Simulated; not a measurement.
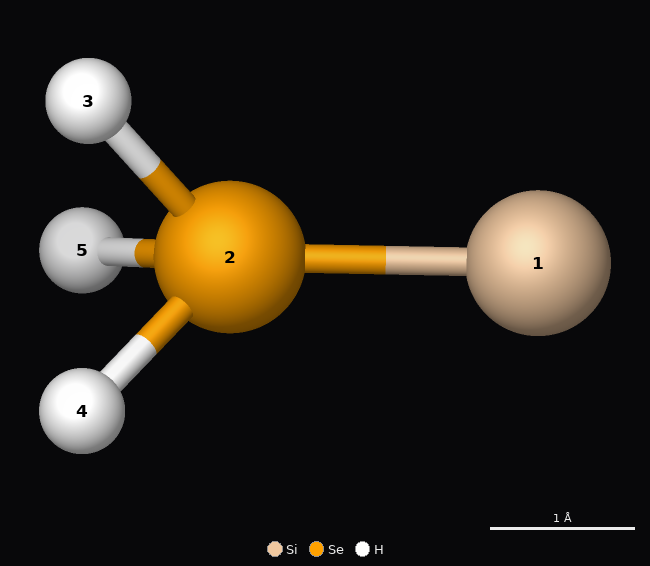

State: charge −1, singlet. Computed geometry: PBE0-D4/def2-TZVPD optimisation. No frequency run is at hand to confirm it as a minimum.

Estimate the angles Si1–Se2–H3, H3–Se2–H4.

```tsv
angle	degrees
Si1–Se2–H3	129.1
H3–Se2–H4	84.4
```

Cost: the PBE0-D4/def2-TZVPD run behind this (5 atoms in its input) needed 11 s on 2 threads of Arm Neoverse V2. The host was shared with other jobs. The program was a development build.
